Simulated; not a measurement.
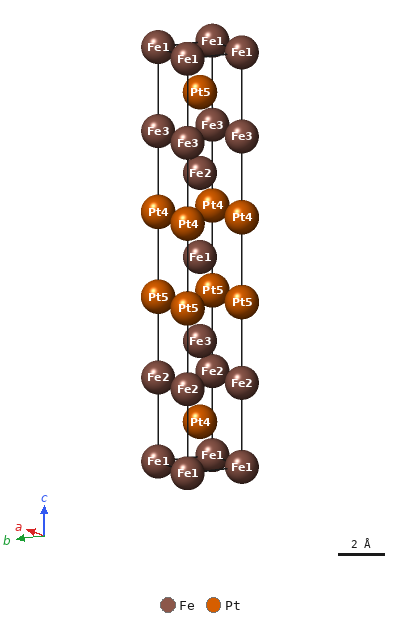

Figure 1. The input geometry (spheres-only view of the cell 2 times as large as that of the calculation, set on its symmetry axes, seen at an oblique angle; atoms are numbered from 1 in the order of the input).

## Single-point calculation of Fe3Pt2

- system: Fe3Pt2 (I4/mmm, 5 atoms in the cell)
- method: DFT, PBE, plane waves, PAW, spin-polarised

The structure was made by a generator, so it may or may not be a known phase. Figures and captions count atoms from 1; the log counts them from 0 in places.

The input:
```yaml
crystal:
  lattice:
    - [-1.3561601363, 1.3561601363, 9.3151418124]
    - [1.3561601363, -1.3561601363, 9.3151418124]
    - [1.3561601363, 1.3561601363, -9.3151418124]
  atoms:
    - { symbol: Fe, position: [0.0, 0.0, 0.0], spin: 3.23 }
    - { symbol: Fe, position: [0.2027627114, 0.2027627114, 0.0], spin: 3.23 }
    - { symbol: Fe, position: [0.7972372886, 0.7972372886, 0.0], spin: 3.23 }
    - { symbol: Pt, position: [0.6023533802, 0.6023533802, 0.0], spin: 0.44 }
    - { symbol: Pt, position: [0.3976466198, 0.3976466198, 0.0], spin: 0.44 }
basis:
  ecutwfc: "14.7 Ry"
kpoints:
  mp_grid: { grid: [25, 25, 25] }
hamiltonian:
  xc: pbe
scf:
  occupations: { method: gaussian, width: 0.1 }
  mixing: { algorithm: anderson, beta: 0.3, ndim: 4 }
output:
  forces: true
  eigenvalues: true
  stress: true
magnetization:
  spin_polarized: true
```

Launch command:
```bash
dft run input.yaml --threads 4 --pin off --max-ram 8192MiB --backend cpu --events-out ev --progress --plain --runs-dir out
```

Log:
```
Warning: basis.ecutwfc = 200.00368890801178 eV is below the records' recommended 420 eV, and the density's cutoff is lower with it unless basis.ecutrho_ratio is high enough to keep the records' density cutoff: compare with a run at a higher cutoff
basis.fft_grid_basis auto: the FFT boxes are laid along the combinations [[1, 0, 1], [0, 1, 1], [0, 0, 1]] of the cell's own vectors, 2.712, 2.712 and 9.511 Å long. The dense box has 15×15×45 points. Along the cell's own vectors, as sized, it would have 45×45×45, 9.00 times as many. Of the 16 symmetry operations that the crystal satisfies within crystal.symmetry.tolerance (time reversal apart; of a slab, those that keep its plane) the dense box along the cell's own vectors carries 16, and the one as laid loses 12 of those. basis.fft_grid_basis: typed keeps the cell's own vectors: state it where this run's energies or levels are differenced outside the engine with another run's, or held beside a run that keeps those vectors.
Engine: dft, aarch64-unknown-linux-gnu
Pseudopotentials: kind: paw
Pseudopotential: Fe, paw, valence charge 16, recommended cutoff 420 eV (normal), Fe.paw
Pseudopotential: Pt, paw, valence charge 18, recommended cutoff 420 eV (normal), Pt.paw
Functional definition: PBE
  parameter kappa = 0.804
  parameter beta = 0.06672455060314922
  exchange = pbe_x(kappa = kappa, mu = beta*pi^2/3)
  correlation = pbe_c(beta = beta)
Crystal: 5 atoms, lattice volume = 68.529 Å³
Basis set: ecut = 200.00368890801178 eV, 433 PW (Γ), FFT grids on a1+a3, a2+a3, a3, exchange–correlation on 30×30×90 points (8 copies of the dense FFT grid, shifted against one another)
Bands: 57, of which v1, the nominal top of the filled ones, is band 42 counted from 1 (41 counted from 0)
Symmetry: 16 space group operations
Space group: I4/mmm (ITA 139), of the structure as read, at distance tolerance 4.1e-5 Å
Magnetic group: BNS 139.531 (UNI 1191), of the structure as read, at distance tolerance 4.1e-5 Å
k-points: 1183 of 15625
Non-local potential: Fe, projectors of the file, l = 0: 3, l = 1: 2, l = 2: 3, l = 3: 1
Non-local potential: Pt, projectors of the file, l = 0: 3, l = 1: 2, l = 2: 2, l = 3: 1
PAW form: soft (Blöchl's): semilocal exchange-correlation on the pseudo side does not see the compensation charge
PAW one-centre angular grid: Fe, 590 points (default); XC on 64 Gauss nodes
PAW one-centre angular grid: Pt, 590 points (default); XC on 64 Gauss nodes
Initial density: superposition of atomic densities (chi_scale 0.1, normalization cell)
Starting moments: Σ|m| = 10.57 μB on 5 of 5 sites
Initial wavefunctions: pseudopotential atomic-orbital guess
Functional: x = pbe(κ = 0.804, μ = 0.2195149727645171), c = pbe(β = 0.06672455060314922)
SCF iter   1: F=—  HF=-38436.412695 eV  |F-HF|=—  |Δ(HF+E_count)|=         —  Δρ=1.30e-1 (↑1.24e-1 ↓1.30e-1)  dr2=3.51e1  dr2_m=1.61e-1  M=9.945 μB ∫|m|=10.115 μB  β_m=1.00  ethr=3.10e-3  ⟨swp⟩=5.0  Hψ=403133  notcnv=0  defer=840
Mixer restart at iter 1: flushing history
preconditioner: auto → Kerker (q_TF=auto, 2.822 Å⁻¹)  [metal: Δε(μ)=0.001 eV  Ē_g=8.453 eV  σ=0.100 eV  W_gap=0.00  n_scr=24 (ndim 4)  ℏωp=29.8 eV  f_vac=0.000  D(μ)=4.40/eV (n_scr^D=54)]
spin=Collinear: Kerker preconditioning applied to the charge; magnetization (m = ρ↑ − ρ↓) channel mixes plain (no charge-response kernel on spin).
SCF iter   2: F=—  HF=-38420.009925 eV  |F-HF|=—  |Δ(HF+E_count)|=    1.64e1  Δρ=7.25e-2 (↑6.04e-2 ↓7.25e-2)  dr2=1.69e1  dr2_m=1.61e-1  M=10.103 μB ∫|m|=10.511 μB  β_m=1.00  ethr=3.10e-3  ⟨swp⟩=2.0  Hψ=273525  notcnv=0  defer=12689  κ⁻¹=1.0e0(r=1)
SCF iter   3: F=—  HF=-38416.427034 eV  |F-HF|=—  |Δ(HF+E_count)|=    3.58e0  Δρ=4.81e-2 (↑3.66e-2 ↓4.81e-2)  dr2=9.81e0  dr2_m=4.25e-2  M=9.958 μB ∫|m|=10.442 μB  β_m=1.00  ethr=3.10e-3  ⟨swp⟩=2.2  Hψ=237930  notcnv=0  defer=12829  κ⁻¹=1.6e-2(r=2)
SCF iter   4: F=—  HF=-38417.084818 eV  |F-HF|=—  |Δ(HF+E_count)|=   6.58e-1  Δρ=2.67e-2 (↑2.67e-2 ↓2.17e-2)  dr2=1.05e0  dr2_m=2.43e-1  M=9.949 μB ∫|m|=10.375 μB  β_m=1.00  ethr=3.10e-3  ⟨swp⟩=2.0  Hψ=217589  notcnv=0  defer=12825  κ⁻¹=4.9e-3(r=3)
SCF iter   5: F=—  HF=-38417.603209 eV  |F-HF|=—  |Δ(HF+E_count)|=   5.18e-1  Δρ=2.06e-2 (↑1.27e-2 ↓2.06e-2)  dr2=3.13e-1  dr2_m=7.01e-2  M=9.967 μB ∫|m|=10.402 μB  β_m=1.00  ethr=1.25e-3  ⟨swp⟩=2.0  Hψ=171443  notcnv=0  defer=12693  κ⁻¹=4.4e-3(r=3)
SCF iter   6: F=—  HF=-38418.110333 eV  |F-HF|=—  |Δ(HF+E_count)|=   5.07e-1  Δρ=8.43e-3 (↑7.87e-3 ↓8.43e-3)  dr2=1.07e-1  dr2_m=8.82e-4  M=10.022 μB ∫|m|=10.467 μB  β_m=1.00  ethr=3.73e-4  ⟨swp⟩=2.0  Hψ=204747  notcnv=0  defer=12683  κ⁻¹=9.6e-4(r=3)
SCF iter   7: F=—  HF=-38418.494332 eV  |F-HF|=—  |Δ(HF+E_count)|=   3.84e-1  Δρ=5.05e-3 (↑4.99e-3 ↓5.05e-3)  dr2=4.60e-2  dr2_m=1.33e-4  M=10.067 μB ∫|m|=10.509 μB  β_m=1.00  ethr=1.28e-4  ⟨swp⟩=2.0  Hψ=229585  notcnv=0  defer=12685  κ⁻¹=6.1e-3(r=3)
SCF iter   8: F=—  HF=-38418.546717 eV  |F-HF|=—  |Δ(HF+E_count)|=   5.24e-2  Δρ=4.39e-3 (↑4.28e-3 ↓4.39e-3)  dr2=3.93e-2  dr2_m=4.98e-5  M=10.061 μB ∫|m|=10.506 μB  β_m=1.00  ethr=5.47e-5  ⟨swp⟩=1.0  Hψ=135015  notcnv=0  defer=12685  κ⁻¹=1.1e-3(r=3)
SCF iter   9: F=—  HF=-38418.618820 eV  |F-HF|=—  |Δ(HF+E_count)|=   7.21e-2  Δρ=1.80e-3 (↑1.46e-3 ↓1.80e-3)  dr2=9.87e-3  dr2_m=7.94e-5  M=10.018 μB ∫|m|=10.472 μB  β_m=1.00  ethr=4.67e-5  ⟨swp⟩=2.0  Hψ=183738  notcnv=0  defer=12685  κ⁻¹=1.6e-3(r=3)
SCF iter  10: F=—  HF=-38418.615307 eV  |F-HF|=—  |Δ(HF+E_count)|=   3.51e-3  Δρ=7.53e-4 (↑7.53e-4 ↓6.68e-4)  dr2=9.84e-4  dr2_m=2.91e-5  M=10.012 μB ∫|m|=10.463 μB  β_m=1.00  ethr=1.18e-5  ⟨swp⟩=2.0  Hψ=181953  notcnv=0  defer=12683  κ⁻¹=2.2e-3(r=3)
SCF iter  11: F=—  HF=-38418.616580 eV  |F-HF|=—  |Δ(HF+E_count)|=   1.27e-3  Δρ=4.94e-4 (↑3.63e-4 ↓4.94e-4)  dr2=2.58e-4  dr2_m=1.42e-5  M=10.017 μB ∫|m|=10.466 μB  β_m=1.00  ethr=1.17e-6  ⟨swp⟩=2.4  Hψ=210225  notcnv=0  defer=12682  κ⁻¹=1.3e-3(r=3)
SCF iter  12: F=—  HF=-38418.616702 eV  |F-HF|=—  |Δ(HF+E_count)|=   1.23e-4  Δρ=3.34e-4 (↑2.96e-4 ↓3.34e-4)  dr2=1.81e-4  dr2_m=2.98e-6  M=10.015 μB ∫|m|=10.465 μB  β_m=1.00  ethr=3.07e-7  ⟨swp⟩=1.0  Hψ=134899  notcnv=0  defer=12682  κ⁻¹=3.5e-3(r=3)
SCF iter  13: F=—  HF=-38418.616999 eV  |F-HF|=—  |Δ(HF+E_count)|=   2.97e-4  Δρ=2.71e-4 (↑2.60e-4 ↓2.71e-4)  dr2=1.23e-4  dr2_m=9.25e-7  M=10.014 μB ∫|m|=10.464 μB  β_m=1.00  ethr=2.16e-7  ⟨swp⟩=1.7  Hψ=163478  notcnv=0  defer=12682  κ⁻¹=2.4e-3(r=3)
SCF iter  14: F=—  HF=-38418.617394 eV  |F-HF|=—  |Δ(HF+E_count)|=   3.95e-4  Δρ=2.17e-4 (↑1.86e-4 ↓2.17e-4)  dr2=7.35e-5  dr2_m=7.57e-7  M=10.014 μB ∫|m|=10.464 μB  β_m=1.00  ethr=1.46e-7  ⟨swp⟩=2.0  Hψ=173478  notcnv=0  defer=12682  κ⁻¹=3.0e-3(r=3)
SCF iter  15: F=—  HF=-38418.617525 eV  |F-HF|=—  |Δ(HF+E_count)|=   1.31e-4  Δρ=1.09e-4 (↑8.64e-5 ↓1.09e-4)  dr2=3.17e-5  dr2_m=2.52e-7  M=10.016 μB ∫|m|=10.466 μB  β_m=1.00  ethr=8.75e-8  ⟨swp⟩=2.1  Hψ=206054  notcnv=0  defer=12680  κ⁻¹=4.5e-3(r=3)
SCF iter  16: F=—  HF=-38418.617791 eV  |F-HF|=—  |Δ(HF+E_count)|=   2.66e-4  Δρ=6.06e-5 (↑3.90e-5 ↓6.06e-5)  dr2=4.71e-6  dr2_m=3.57e-7  M=10.017 μB ∫|m|=10.467 μB  β_m=1.00  ethr=3.77e-8  ⟨swp⟩=2.0  Hψ=192914  notcnv=0  defer=12679  κ⁻¹=4.2e-3(r=3)
SCF iter  17: F=—  HF=-38418.617813 eV  |F-HF|=—  |Δ(HF+E_count)|=   2.13e-5  Δρ=3.87e-5 (↑2.45e-5 ↓3.87e-5)  dr2=1.99e-6  dr2_m=8.57e-8  M=10.017 μB ∫|m|=10.466 μB  β_m=1.00  ethr=5.61e-9  ⟨swp⟩=2.0  Hψ=207852  notcnv=0  defer=12679  κ⁻¹=4.6e-3(r=3)
SCF iter  18: F=—  HF=-38418.617814 eV  |F-HF|=—  |Δ(HF+E_count)|=   1.56e-6  Δρ=2.79e-5 (↑2.15e-5 ↓2.79e-5)  dr2=1.47e-6  dr2_m=1.72e-8  M=10.017 μB ∫|m|=10.466 μB  β_m=1.00  ethr=2.37e-9  ⟨swp⟩=1.1  Hψ=135249  notcnv=0  defer=12678  κ⁻¹=3.5e-3(r=3)
SCF iter  19: F=—  HF=-38418.617814 eV  |F-HF|=—  |Δ(HF+E_count)|=   1.61e-7  Δρ=2.05e-5 (↑1.59e-5 ↓2.05e-5)  dr2=1.08e-6  dr2_m=1.58e-8  M=10.017 μB ∫|m|=10.466 μB  β_m=1.00  ethr=1.75e-9  ⟨swp⟩=1.0  Hψ=134862  notcnv=0  defer=12678  κ⁻¹=2.7e-3(r=3)
SCF iter  20: F=—  HF=-38418.617815 eV  |F-HF|=—  |Δ(HF+E_count)|=   1.83e-7  Δρ=1.78e-5 (↑1.38e-5 ↓1.78e-5)  dr2=1.05e-6  dr2_m=9.33e-9  M=10.017 μB ∫|m|=10.467 μB  β_m=1.00  ethr=1.29e-9  ⟨swp⟩=1.0  Hψ=134885  notcnv=0  defer=12678  κ⁻¹=4.3e-3(r=3)
SCF iter  21: F=—  HF=-38418.617814 eV  |F-HF|=—  |Δ(HF+E_count)|=   2.80e-7  Δρ=1.87e-5 (↑1.46e-5 ↓1.87e-5)  dr2=1.10e-6  dr2_m=1.15e-8  M=10.017 μB ∫|m|=10.467 μB  β_m=1.00  ethr=1.25e-9  ⟨swp⟩=1.0  Hψ=134907  notcnv=0  defer=12678  κ⁻¹=1.9e-3(r=3)
SCF iter  22: F=—  HF=-38418.617815 eV  |F-HF|=—  |Δ(HF+E_count)|=   1.09e-6  Δρ=8.16e-6 (↑7.75e-6 ↓8.16e-6)  dr2=2.34e-7  dr2_m=8.91e-10  M=10.017 μB ∫|m|=10.466 μB  β_m=1.00  ethr=1.25e-9  ⟨swp⟩=2.0  Hψ=208869  notcnv=0  defer=12678  κ⁻¹=1.4e-4(r=3)
SCF iter  23: F=—  HF=-38418.617816 eV  |F-HF|=—  |Δ(HF+E_count)|=   2.96e-7  Δρ=5.34e-6 (↑5.34e-6 ↓5.18e-6)  dr2=9.39e-8  dr2_m=6.11e-10  M=10.017 μB ∫|m|=10.466 μB  β_m=1.00  ethr=2.78e-10  ⟨swp⟩=1.0  Hψ=135258  notcnv=0  defer=12678  κ⁻¹=1.3e-4(r=3)
SCF iter  24: F=—  HF=-38418.617816 eV  |F-HF|=—  |Δ(HF+E_count)|=   1.08e-7  Δρ=3.97e-6 (↑3.66e-6 ↓3.97e-6)  dr2=3.75e-8  dr2_m=2.77e-10  M=10.017 μB ∫|m|=10.466 μB  β_m=1.00  ethr=1.12e-10  ⟨swp⟩=1.3  Hψ=148237  notcnv=0  defer=12678  κ⁻¹=3.0e-3(r=3)
SCF iter  25: F=-38418.617816 eV  HF=-38418.617816 eV  |F-HF|=1.78e-8  |Δ(HF+E_count)|=  3.20e-10  Δρ=5.28e-6 (↑2.41e-6 ↓5.28e-6)  dr2=3.09e-8  dr2_m=2.19e-9  M=10.017 μB ∫|m|=10.466 μB  ethr=4.47e-11  ⟨swp⟩=6.3  Hψ=458668  notcnv=0
SCF 1 converged in 25 iterations: F = -38418.617816 eV  dr2 = 3.09e-8
  greatest PAW one-centre occupation: 1.063 electrons in one spin orbital (limit 2), on the Fe atom at site 2 (counted from 0), in its partial waves of l = 1
```

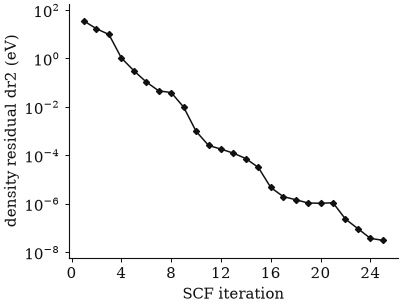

Figure 2. Convergence of the self-consistent field: density residual dr2 against the SCF iteration. The residual falls almost steadily, with no more than small rises.

```
this state was not tested for a lower state beside it, because the mixer in use, unlike msr1, does not test its closes by its own steps (another_mixer; see scf.mixing.algorithm and scf.lower_state_search)
SCF converged after 25 iterations
Magnetization: 10.0169 μB (47.0085 up, 36.9915 down)
Absolute magnetization: 10.4668 μB (∫|ρ↑−ρ↓|, with the PAW one-centre terms)
Spin contamination: 0.2269 ħ² per cell (⟨S²⟩ above its minimum at these occupations)
Per-site moments (μB) at R_I (Å): [(3.2711423300397238, 1.115620215244794), (3.1346484265815175, 1.0737883673280555), (3.1346484265815167, 1.0737883673280555), (0.32792891003653896, 1.1051373261625248), (0.32792891003653973, 1.105137326162525)]
Free energy (F): -38418.617816 eV
Harris-Foulkes:  -38418.617816 eV  (|F-HF|=1.78e-8)
Internal energy: -38418.591458 eV  (E = F + TS)
E sigma→0 (E₀):  -38418.604637 eV
Entropy (-TS):   -0.026357 eV (-5.271 meV/atom)
Fermi energy:    19.629171 eV
--- Per-component energies (eV) ---
  E_band       = -1076.137952
  E_kinetic    = 2458.718322
  E_local      = -9532.558456  (includes V_loc(G=0)·N_el)
  E_nonlocal   = 1068.312268
  E_hartree    = 3840.115092
  E_xc         = -894.521108
  E_vxc        = -1083.632705  (∫ρ·V_xc dr)
  E_paw        = -23076.679485  (= ΣΔE_a)
  E_vpaw       = -1667.246919  (= ΣTr[D̂ρ^β])
  E_aug_tail   = 0.049435  (compensation charges beyond the density's cutoff)
  E_ewald      = -12282.027527
  E_smearing   = -0.026357  (= −TS)
  E_closure    = 0.000000  (closes the sum)
  Σ components = -38418.617816   (vs F -38418.617816, Δ=0.00e0)
--- Forces (eV/Å), atoms counted from 1 ---
  atom   1  Fe    -0.00000000     0.00000000    -0.00000000
  atom   2  Fe    -0.00000000    -0.00000000     0.10719178
  atom   3  Fe     0.00000000    -0.00000000    -0.10719178
  atom   4  Pt     0.00000000     0.00000000     0.28662071
  atom   5  Pt     0.00000000    -0.00000000    -0.28662071
  max |Σ_I F_I| component: 1.21e-17 eV/Å
--- Stress (GPa, compression-positive) ---
       15.936995      -0.000000       0.000000
       -0.000000      15.936995       0.000000
        0.000000      -0.000000       4.320549
  P = ⅓ Tr σ = 12.0648 GPa (120.648 kbar)
--- Band table (eV; the first three rows and the last of 2366) ---
  k-point 0 ↑: bands = ["-81.6056", "-81.5872", "-71.9320", "-71.8329", "-71.7857", "-37.5687", "-37.3777", "-37.1313", "-37.1313", "-37.1015", "-37.0723", "-37.0723", "-36.8628", "-36.8628", "-34.7287", "-34.6646", "-34.4293", "-34.4293", "-34.3732", "-34.3732", "10.2651", "11.5932", "12.9708", "13.7215", "14.1396", "14.3173", "14.5174", "16.0510", "16.0510", "16.4671", "16.6381", "16.8003", "16.8003", "16.9588", "16.9588", "17.0300", "17.1161", "17.1245", "17.1620", "17.2872", "17.5772", "17.6851", "18.0423", "18.0423", "18.2211", "18.2211", "18.9407", "19.1050", "19.7550", "20.1007", "31.2748", "31.4779", "32.8243", "32.8243", "32.9042", "32.9042", "35.3841"]
  k-point 1 ↑: bands = ["-81.5970", "-81.5823", "-71.9285", "-71.8334", "-71.7688", "-37.4720", "-37.3680", "-37.1704", "-37.1309", "-37.1192", "-37.0256", "-36.9864", "-36.9713", "-36.8530", "-34.6554", "-34.5460", "-34.4574", "-34.4266", "-34.3937", "-34.3696", "10.3717", "11.6613", "13.0054", "13.7605", "14.1804", "14.3052", "14.5551", "16.2865", "16.5113", "16.6853", "16.6923", "16.7145", "16.7280", "16.8175", "16.9204", "16.9670", "17.1639", "17.1655", "17.1698", "17.2053", "17.4315", "17.7987", "17.9566", "17.9800", "18.0428", "18.2274", "18.8373", "19.1067", "20.0874", "20.3093", "31.3168", "31.4526", "32.4355", "32.5011", "32.6496", "32.6904", "35.1992"]
  k-point 2 ↑: bands = ["-81.6253", "-81.5977", "-71.9776", "-71.8647", "-71.8129", "-37.4775", "-37.3617", "-37.2833", "-37.2698", "-37.2312", "-37.2276", "-37.0946", "-36.9968", "-36.9171", "-34.6512", "-34.5811", "-34.5773", "-34.5371", "-34.5212", "-34.3796", "10.6359", "11.8754", "13.1136", "13.8067", "14.1681", "14.2176", "14.5626", "15.8325", "16.0295", "16.5278", "16.5609", "16.6029", "16.6414", "16.8074", "16.8666", "16.9153", "16.9359", "17.0371", "17.0494", "17.0692", "17.0915", "17.5199", "17.5364", "17.7667", "17.9486", "18.1775", "18.6076", "18.6779", "20.7423", "20.8081", "31.2607", "31.4213", "31.5326", "31.6892", "32.0782", "32.1426", "34.6409"]
  k-point 1182 ↓: bands = ["-81.4138", "-81.3846", "-68.3997", "-68.3399", "-68.3242", "-34.7354", "-34.4234", "-34.2067", "-34.1911", "-34.1354", "-34.1288", "-34.1209", "-33.7761", "-33.7554", "-33.7370", "-33.6776", "-33.5670", "-33.5214", "-33.5094", "-33.4083", "10.8116", "11.1405", "13.6553", "13.9939", "14.4491", "14.6760", "15.7120", "17.4444", "17.4882", "17.7109", "17.9765", "17.9793", "18.8798", "19.1963", "19.1966", "19.2321", "19.3080", "19.6985", "19.9186", "19.9362", "20.1738", "20.2579", "20.3016", "20.3379", "20.4124", "20.4642", "20.6299", "20.9161", "20.9874", "22.4595", "29.1862", "32.0117", "32.3639", "34.4067", "34.8784", "35.1596", "35.3242"]
```

Key numbers:

| quantity | value |
| --- | --- |
| outcome | converged |
| space group (tolerance 0.01 Å) | I4/mmm (139) |
| electrons treated | 84 |
| free energy | −38418.6178 eV |
| Fermi energy | 19.629 eV |
| gap on the k-point mesh | none (metallic) |
| net moment of the cell | 10.02 μB |
| integrated absolute moment | 10.47 μB |
| pressure | 12.06 GPa |
| largest force (length of the vector) | 0.287 eV/Å |
| hardware | 4 threads of Arm Neoverse V2, 240 GiB of memory available, shared host |
| wall time | 2.7 min (CPU time 10 min) |
| peak memory | 2.5 GiB |

Remarks:

Settings chosen away from the usual ones: scf.mixing.algorithm set to anderson; scf.mixing.beta set to 0.3; scf.mixing.ndim set to 4; kpoints.mp_grid.grid set to [25, 25, 25] (from [20, 20, 20]); basis.ecutwfc set to 14.7 Ry (from 420). These settings are looser than, or depart from, a standard set-up, so the numbers are not reference values for this system. The program warns: the cutoff is below the recommended one; the state was not tested for a lower one. Spin–orbit coupling is left out, which matters for Pt.
